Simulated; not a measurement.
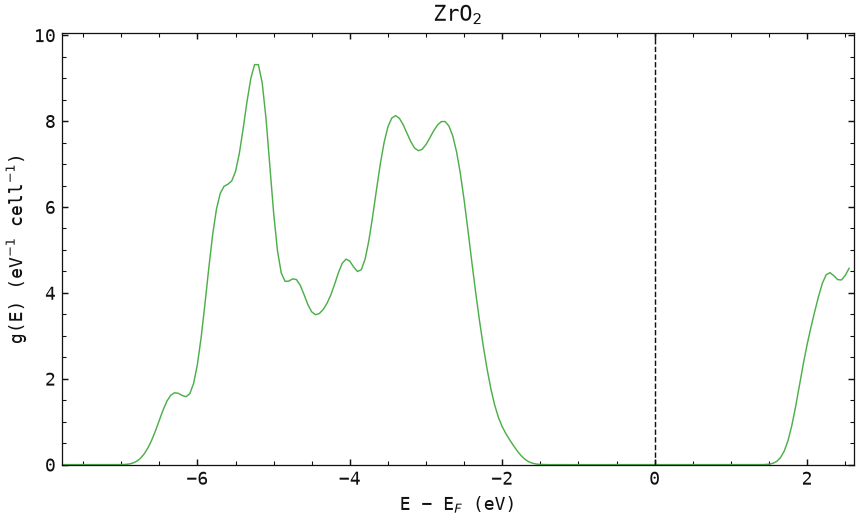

Write a caption that states what the plot shows.

Density of states of ZrO$_{2}$, space group P4_2/mnm, 6 atoms in the cell, rutile type, epitaxial (xy) strain +1.0%. Level of theory: DFT, PBE, plane waves, PAW, no spin polarisation, 6×6×8 k mesh, 420 eV cutoff. Energies are counted from the Fermi level. The curve is built from the levels of the k mesh with Gaussians 0.3 eV wide, which also blur the band edges.

There is a gap; over the k points computed it is 3.58 eV. The upper group of valence states starts about 4.8 eV under the valence-band top (which lies at −1.8 eV on this axis), with a gap beneath it; it holds about 24 electrons a cell.

Cost: the PBE single point behind this (6 atoms in its input) took 2.6 s (wall time) on 2 threads of AMD EPYC 7R13 (Zen 3), with a peak memory of 0.52 GiB. The host was shared, and the program was a development build.
